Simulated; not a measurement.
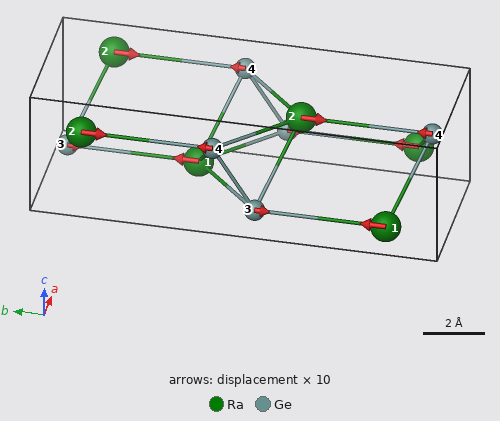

A relaxation of solid RaGe (built on the CrB type) (coarse preliminary run). The starting structure is drawn; red arrows show the displacements (the part carried along by the change of the cell is left out), magnified 10 times.

Style: ball-and-stick. Shown: the conventional cell (2 times the calculation's cell), from a free direction. Lengths and directions refer to the drawn axes.

Case: volume 38.069 Å^3/atom.

Method: DFT PBEsol, scalar-relativistic, plane waves, PAW.

The input:
```yaml
crystal:
  lattice:
    - [2.4624015965, -6.9046068916, 0.0]
    - [2.4624015965, 6.9046068916, 0.0]
    - [0.0, 0.0, 4.4782103158]
  atoms:
    - { symbol: Ra, position: [0.8740280653, 0.1259719347, 0.25] }
    - { symbol: Ra, position: [0.1259719347, 0.8740280653, 0.75] }
    - { symbol: Ge, position: [0.5517953591, 0.4482046409, 0.25] }
    - { symbol: Ge, position: [0.4482046409, 0.5517953591, 0.75] }
basis:
  ecutwfc: 600
  ecutrho_ratio: 5
kpoints:
  mp_grid: { grid: [4, 4, 4] }
hamiltonian:
  xc: pbesol
scf:
  occupations: { method: gaussian, width: 0.05 }
output:
  forces: true
  stress: true
  eigenvalues: true
relax:
  f_tol: 0.04
  max_steps: 40
  cell: { stress_tol: 0.4, fix: [volume] }
```

What did the optimiser do to the structure, and how much energy did it gain?

The largest moves relative to the cell, 0.091 Å, are those of Ra1 and Ra2. Ra1 goes along +b. By element the largest moves are Ra 0.091 Å, Ge 0.054 Å. The drawn cell changes at constant volume: a 4.925 → 5.064 Å (+2.8 %), b 13.809 → 13.145 Å (−4.8 %), c 4.478 → 4.575 Å (+2.2 %). Near-neighbour distances that change, for instance: Ra1–Ge3 4.450 → 4.091 Å, Ra1–Ge4 3.482 → 3.559 Å, Ra1–Ge3 (another image) 3.477 → 3.545 Å, Ge3–Ge4 2.657 → 2.719 Å. The space group stays Cmcm (No. 63). After 4 accepted moves (5 points after the start) the energy has fallen by 8.6 meV per atom. The largest force component goes from 0.22 to 0.0075 eV/Å. The pressure goes from −0.59 to −1.90 GPa. The SCF was repeated once at an unchanged geometry on a basis and grid sized afresh for the cell, which shifted the energy by less than 0.05 meV per atom at most.

A run of the PBEsol fixed-volume relaxation behind this (4 atoms in its input) took 30 s on 4 threads (processor not recorded). The program was a development build.
